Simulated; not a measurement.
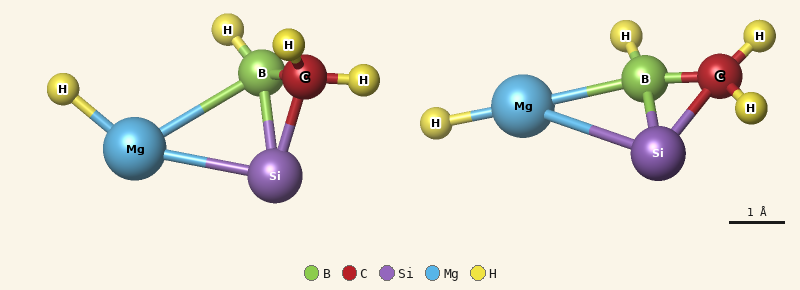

Two geometries of CH4BMgSi (charge +1), drawn at one scale. One is the start of a relaxation, the other its converged end. A ball-and-stick model, seen at a tilt.

Method: RKS PBE-D4/def2-SVP. Set-up: force threshold 0.03 eV/Å; at most 250 steps.

### Which of the two is the end point?

The right one is the relaxed one. The atom that moves furthest after the best rigid fit is an H atom (1.66 Å). By element the largest moves are H 1.66 Å, Si 1.09 Å, Mg 0.89 Å, B 0.68 Å, C 0.33 Å. Among the contacts that change: H–Si 2.695 → 1.911 Å, Mg–Si 2.686 → 3.216 Å, B–Mg 2.770 → 2.354 Å, B–Si 2.148 → 1.952 Å. Bond angles that change, for instance: Si–C–H 102.6° → 172.5°, B–Mg–H 108.8° → 178.0°, C–B–Mg 105.8° → 166.1°. After 21 geometry steps the energy has fallen by 33.7 kcal/mol. The largest force component goes from 1.8 to 0.025 eV/Å.

Cost: the run behind this (8 atoms in its input) needed 40 s (wall time) on 2 threads of Intel Xeon Platinum 8259CL. The host was shared, so the time is rough. The program was a development build.
